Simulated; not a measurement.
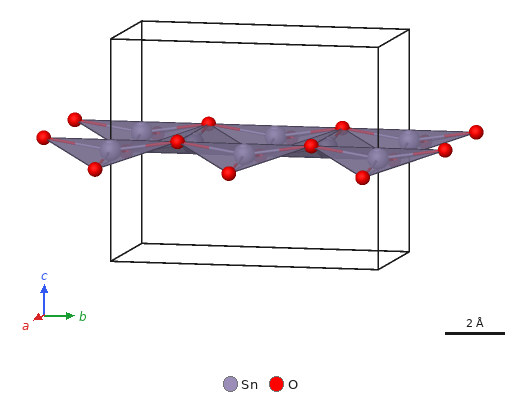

Figure 1. The structure (polyhedral view of the 1 × 2 repeat of the cell, with the vacuum cut short, seen slightly off an axis; polyhedra are completed across the faces of the cell).

Run report: SnO, band-structure calculation

System: SnO (slab, 4 atoms in the cell).
Method: DFT PBE+D3(BJ), scalar-relativistic, plane waves, PAW, no spin polarisation.

It belongs to a series of runs on one base structure; here: field of +0.10 V/A along the normal, atoms held.

## Input
```yaml
crystal:
  lattice:
    - [4.7251210057, 0.0, 0.0]
    - [0.0, 4.7251210057, 0.0]
    - [0.0, 0.0, 30.0]
  atoms:
    - { symbol: Sn, position: [0.0, 0.0, 0.5] }
    - { symbol: Sn, position: [0.5, 0.5, 0.5] }
    - { symbol: O, position: [0.0, 0.5, 0.5119714391] }
    - { symbol: O, position: [0.5, 0.0, 0.4880285609] }
  periodic: [true, true, false]
basis:
  ecutwfc: 420
kpoints:
  mp_grid: { grid: [8, 8, 1] }
  band_path:
    path:
      - [0, 0, 0]
      - [0.5, 0, 0]
      - [0.5, 0.5, 0]
      - [0, 0.5, 0]
      - [0, 0, 0]
      - [0.5, 0.5, 0]
    npoints: 8
hamiltonian:
  xc: pbe
  dispersion: d3bj
scf:
  occupations: { method: gaussian, width: 0.01 }
output:
  forces: true
  stress: true
  eigenvalues: true
  write_density: true
  write_potential: true
  elf: true
  volumetric_format: npy
efield:
  axis: 3
  amplitude: 0.1
```

Run on 1 thread of Intel Xeon @ 2.50GHz (Skylake/Cascade Lake), 189 GiB of memory available, shared host.

Run as:
```bash
dft run input.yaml --threads 1 --pin off --max-ram 2560MiB --backend cpu --events-out ev --progress --plain --runs-dir out
```

## Log
```
Engine: dft, x86_64-unknown-linux-gnu
Pseudopotentials: kind: paw
Pseudopotential: Sn, paw, valence charge 14, recommended cutoff 420 eV (normal), Sn.paw
Pseudopotential: O, paw, valence charge 6, recommended cutoff 420 eV (normal), O.paw
Functional definition: PBE
  parameter kappa = 0.804
  parameter beta = 0.06672455060314922
  exchange = pbe_x(kappa = kappa, mu = beta*pi^2/3)
  correlation = pbe_c(beta = beta)
Crystal: 4 atoms, lattice volume = 669.803 Å³
Basis set: ecut = 420 eV, 13061 PW (Γ), exchange–correlation on 64×64×432 points (8 copies of the dense FFT grid, shifted against one another)
Bands: 24, of which v1, the nominal top of the filled ones, is band 20 counted from 1 (19 counted from 0)
Symmetry: 8 space group operations
k-points: 15 of 64
Non-local potential: Sn, projectors of the file, l = 0: 2, l = 1: 2, l = 2: 2, l = 3: 2
Non-local potential: O, projectors of the file, l = 0: 2, l = 1: 2, l = 2: 1
PAW form: soft (Blöchl's): semilocal exchange-correlation on the pseudo side does not see the compensation charge
PAW one-centre angular grid: Sn, 590 points (default); XC on 64 Gauss nodes
PAW one-centre angular grid: O, 110 points (default); XC on 64 Gauss nodes
Initial density: superposition of atomic densities (neutral atoms: chi_scale 0, normalization atom, screened)
Initial wavefunctions: pseudopotential atomic-orbital guess
Functional: x = pbe(κ = 0.804, μ = 0.2195149727645171), c = pbe(β = 0.06672455060314922)
SCF iter   1: F=—  HF=-13186.226341 eV  |F-HF|=—  |Δ(HF+E_count)|=         —  Δρ=4.81e-2  dr2=2.06e1  ethr=3.10e-3  p=0.038 e·Å  V_vac-E_F(+/−)=6.21/4.89 eV  ⟨swp⟩=11.0  Hψ=2248  notcnv=0
efield: sawtooth ramp at fractional position 0.7833 (placed from the atoms, in the widest stretch of the axis that holds none; the zero of the levels goes with the place), width 0.4333; the density the first Hamiltonian is built on has a dipole p = 0.038 e·Å; `efield.dipole_correction` is off, so that where the cell repeats along the axis the dipole's images put a field D = 1.03e-2 V/Å through it; the planar-averaged density in the ramp window peaks in size at 4.8e-7 e/Å³
preconditioner: auto → Resta (q_TF=auto, 1.706 Å⁻¹)  ε∞=1.3  [insulator: Δε(μ)=1.897 eV  Ē_g=17.053 eV  σ=0.010 eV  W_gap=1.00  n_scr=60 (ndim 8)  ℏωp=9.1 eV  f_vac=0.820  D(μ)=0.00/eV (n_scr^D=0)  ε∞_Penn≈1.3  vacuum switching on, ρ_ref=2.1e-2 e/Å³]
SCF iter   2: F=—  HF=-13185.622920 eV  |F-HF|=—  |Δ(HF+E_count)|=   6.03e-1  Δρ=6.66e-2  dr2=2.81e1  ethr=3.10e-3  p=0.034 e·Å  V_vac-E_F(+/−)=3.21/1.87 eV  ⟨swp⟩=6.3  Hψ=1268  notcnv=0  defer=1
preconditioner: auto → LDOS  [insulator: Δε(μ)=0.388 eV  Ē_g=5.389 eV  σ=0.010 eV  W_gap=0.50  n_scr=60 (ndim 8)  ℏωp=5.7 eV  f_vac=0.835  D(μ)=7.05/eV (n_scr^D=24)  ε∞_Penn≈2.1  β→1.0]
SCF iter   3: F=—  HF=-13181.096151 eV  |F-HF|=—  |Δ(HF+E_count)|=    4.53e0  Δρ=7.28e-3  dr2=3.15e-1  ethr=3.10e-3  p=0.037 e·Å  V_vac-E_F(+/−)=4.21/2.89 eV  ⟨swp⟩=4.7  Hψ=894  notcnv=0
SCF iter   4: F=—  HF=-13181.035001 eV  |F-HF|=—  |Δ(HF+E_count)|=   6.12e-2  Δρ=4.79e-3  dr2=2.42e-1  ethr=7.87e-4  p=0.041 e·Å  V_vac-E_F(+/−)=3.89/2.60 eV  ⟨swp⟩=3.1  Hψ=811  notcnv=0
SCF iter   5: F=—  HF=-13180.992676 eV  |F-HF|=—  |Δ(HF+E_count)|=   4.23e-2  Δρ=1.39e-3  dr2=2.23e-2  ethr=6.05e-4  p=0.032 e·Å  V_vac-E_F(+/−)=3.61/2.25 eV  ⟨swp⟩=3.7  Hψ=641  notcnv=0
SCF iter   6: F=—  HF=-13180.989999 eV  |F-HF|=—  |Δ(HF+E_count)|=   2.68e-3  Δρ=4.21e-4  dr2=1.52e-3  ethr=5.57e-5  p=0.037 e·Å  V_vac-E_F(+/−)=3.63/2.30 eV  ⟨swp⟩=3.1  Hψ=689  notcnv=0
SCF iter   7: F=—  HF=-13180.989962 eV  |F-HF|=—  |Δ(HF+E_count)|=   3.75e-5  Δρ=1.93e-4  dr2=3.51e-4  ethr=3.81e-6  p=0.037 e·Å  V_vac-E_F(+/−)=3.65/2.33 eV  ⟨swp⟩=3.9  Hψ=750  notcnv=0  defer=1
SCF iter   8: F=—  HF=-13180.989933 eV  |F-HF|=—  |Δ(HF+E_count)|=   2.81e-5  Δρ=9.65e-5  dr2=1.13e-4  ethr=8.77e-7  p=0.038 e·Å  V_vac-E_F(+/−)=3.64/2.33 eV  ⟨swp⟩=2.9  Hψ=502  notcnv=0
SCF iter   9: F=—  HF=-13180.989919 eV  |F-HF|=—  |Δ(HF+E_count)|=   1.48e-5  Δρ=1.01e-5  dr2=1.26e-6  ethr=2.83e-7  p=0.038 e·Å  V_vac-E_F(+/−)=3.64/2.32 eV  ⟨swp⟩=3.0  Hψ=571  notcnv=0
SCF iter  10: F=—  HF=-13180.990000 eV  |F-HF|=—  |Δ(HF+E_count)|=   8.11e-5  Δρ=4.33e-6  dr2=2.09e-7  ethr=3.14e-9  p=0.038 e·Å  V_vac-E_F(+/−)=3.64/2.32 eV  ⟨swp⟩=3.5  Hψ=811  notcnv=0
SCF iter  11: F=-13180.990000 eV  HF=-13180.990000 eV  |F-HF|=1.18e-10  |Δ(HF+E_count)|=   5.19e-8  Δρ=1.12e-6  dr2=6.49e-9  ethr=2.50e-10  p=0.038 e·Å  V_vac-E_F(+/−)=3.63/2.32 eV  ⟨swp⟩=17.7  Hψ=3731  notcnv=0
SCF 1 converged in 11 iterations: F = -13180.990000 eV  dr2 = 6.49e-9
  greatest PAW one-centre occupation: 0.993 electrons in one spin orbital (limit 2), on the Sn atom at site 1 (counted from 0), in its partial waves of l = 2
```

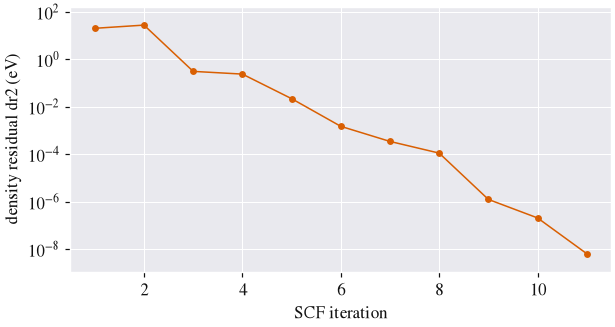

Figure 2. Convergence of the self-consistent field: density residual dr2 against the SCF iteration. The residual falls almost steadily, with no more than small rises.

```
NSCF: frozen V_eff on 41 k-points
efield: sawtooth ramp at fractional position 0.7833 (kept from the solve that this one continues, or follows in the run), width 0.4333; the density the first Hamiltonian is built on has a dipole p = 0.038 e·Å; `efield.dipole_correction` is off, so that where the cell repeats along the axis the dipole's images put a field D = 1.03e-2 V/Å through it; the planar-averaged density in the ramp window peaks in size at 3.7e-7 e/Å³
SCF converged after 11 iterations
Free energy (F): -13180.990000 eV
Harris-Foulkes:  -13180.990000 eV  (|F-HF|=1.18e-10)
Internal energy: -13180.990000 eV  (E = F + TS)
E sigma→0 (E₀):  -13180.990000 eV
Entropy (-TS):   -0.000000 eV (-0.000 meV/atom)
Fermi energy:    -3.004114 eV
Dipole field:    D = 0.010267 V/Å  (p = 0.038003 e·Å, saw-weighted)
Work function:   not extracted (applied field tilts the vacuum); planar V_es + V_field profile in the machine report
Levels:          The Fermi level and band energies are counted from a zero that moves with the ramp; work functions are not
--- Per-component energies (eV) ---
  E_band       = -711.475965
  E_kinetic    = 715.308078
  E_local      = -46868.797682  (includes V_loc(G=0)·N_el)
  E_nonlocal   = 30.073008
  E_hartree    = 23279.278091
  E_xc         = -913.078608
  E_vxc        = -379.592338  (∫ρ·V_xc dr)
  E_paw        = -8579.285399  (= ΣΔE_a)
  E_vpaw       = -767.027075  (= ΣTr[D̂ρ^β])
  E_aug_tail   = 0.004655  (compensation charges beyond the density's cutoff)
  E_efield     = -0.003800  (sawtooth field / dipole correction)
  E_vefield    = -0.003800  (∫n·V_field dr)
  E_ewald      = 19155.892915
  E_disp       = -0.381257  (pairwise vdW)
  E_smearing   = -0.000000  (= −TS)
  E_closure    = -0.000000  (closes the sum)
  Σ components = -13180.990000   (vs F -13180.990000, Δ=0.00e0)
--- Forces (eV/Å), atoms counted from 1 ---
  atom   1  Sn    -0.00000000    -0.00000000     0.00435358
  atom   2  Sn     0.00000000    -0.00000000     0.00435358
  atom   3  O     -0.00000000     0.00000000    -0.00387486
  atom   4  O     -0.00000000     0.00000000    -0.00483586
  max |Σ_I F_I| component: 3.57e-6 eV/Å
--- 2D stress c σ (N/m, compression-positive) ---
        0.004593       0.000000       0.000000
        0.000000       0.004593       0.000000
        0.000000       0.000000       0.000000
  P = ½ c Tr σ = 0.0046 N/m
--- Band table (eV; the first three rows and the last of 15) ---
  k-point 0: bands = ["-25.4500", "-25.4335", "-25.2787", "-25.2747", "-25.2747", "-25.2536", "-25.2297", "-25.2297", "-25.0794", "-25.0443", "-21.6531", "-20.6824", "-9.5860", "-9.2685", "-9.2685", "-7.9393", "-7.5165", "-7.2731", "-7.2731", "-6.0459", "-2.6035", "-1.2346", "-0.7326", "-0.2022"]
  k-point 1: bands = ["-25.4311", "-25.4240", "-25.2736", "-25.2732", "-25.2702", "-25.2573", "-25.2315", "-25.2315", "-25.0855", "-25.0539", "-21.6331", "-20.7346", "-9.8444", "-9.7525", "-9.1947", "-7.4776", "-7.3484", "-7.1921", "-6.9182", "-6.0184", "-2.6219", "-1.4425", "-0.6311", "-0.1003"]
  k-point 2: bands = ["-25.3988", "-25.3811", "-25.2704", "-25.2682", "-25.2669", "-25.2465", "-25.2363", "-25.2360", "-25.1062", "-25.0810", "-21.5683", "-20.8774", "-10.3498", "-10.3025", "-8.9831", "-7.5650", "-7.2692", "-6.4220", "-5.9760", "-5.7398", "-2.6552", "-1.8676", "-0.3205", "0.2070"]
  k-point 14: bands = ["-25.3323", "-25.3323", "-25.2928", "-25.2926", "-25.2242", "-25.2241", "-25.1557", "-25.1557", "-25.1394", "-25.1394", "-21.3697", "-21.3696", "-11.8157", "-11.8157", "-6.6136", "-6.6136", "-6.5927", "-6.5883", "-3.0355", "-3.0355", "-2.7168", "-2.7168", "-2.6046", "-2.6024"]
```

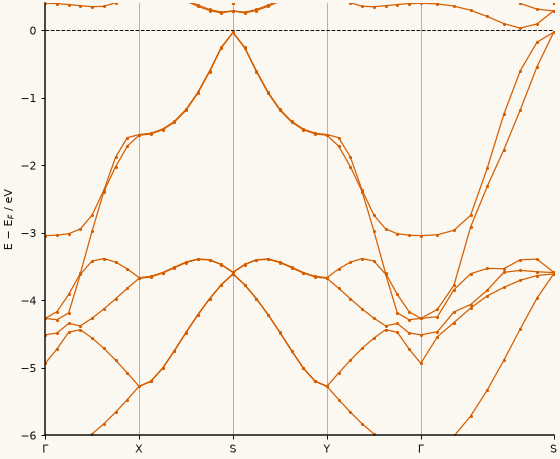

Figure 3. Band structure along Γ–X–S–Y–Γ–S, with energies from the Fermi level.

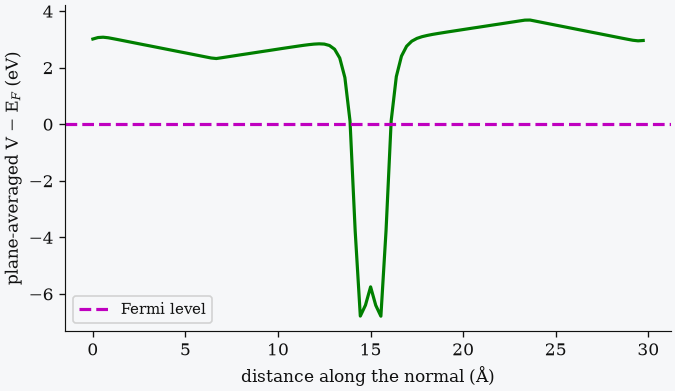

Figure 4. Plane average of the electrostatic potential energy of an electron across the cell, from the Fermi level.

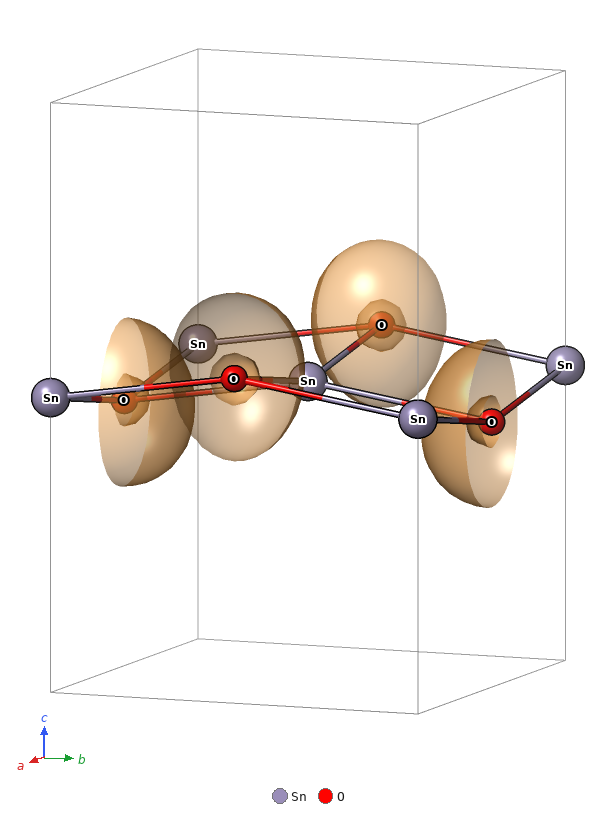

Figure 5. Isosurface of the electron localisation function at 0.65 (orange), seen slightly off an axis. Only the valence region is drawn (cores and ρ < 0.01 e/Å³ removed). Sticks mark near contacts. Counts are for one cell; the picture repeats the cell along the surface. Profiles from the grid: Sn–O (2.39 Å): the ELF is about 0.20 at the midpoint. Core electrons are frozen (PAW), so the fields are smoothed inside the atomic spheres.

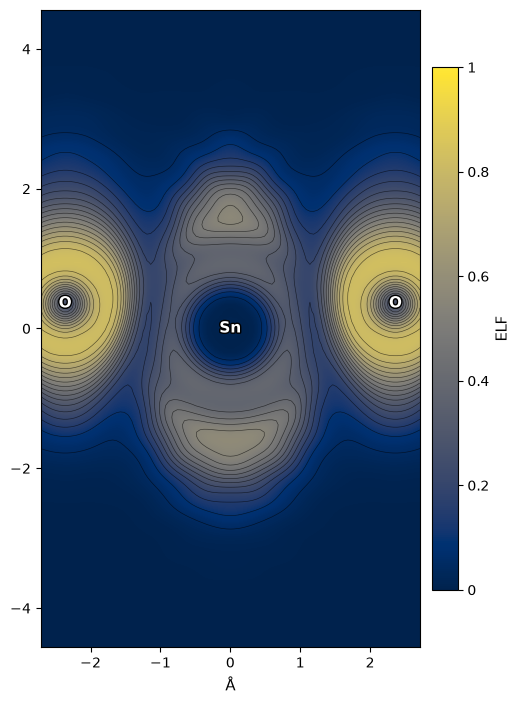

Figure 6. Electron localisation function on the (100) plane of the calculation cell, a cut from vacuum to vacuum. The section cuts through Sn and O sites. Sn–O (2.39 Å): the ELF is about 0.20 at the midpoint.

## Key numbers

| quantity | value |
| --- | --- |
| outcome | converged |
| electrons treated | 40 |
| free energy | −13180.9900 eV |
| Fermi energy | −3.004 eV |
| gap on the k-point mesh | 0.06 eV |
| gap on the band path | 0.06 eV |
| largest force (length of the vector) | 0.005 eV/Å |
| wall time | 2.1 min |
| peak memory | 0.81 GiB |
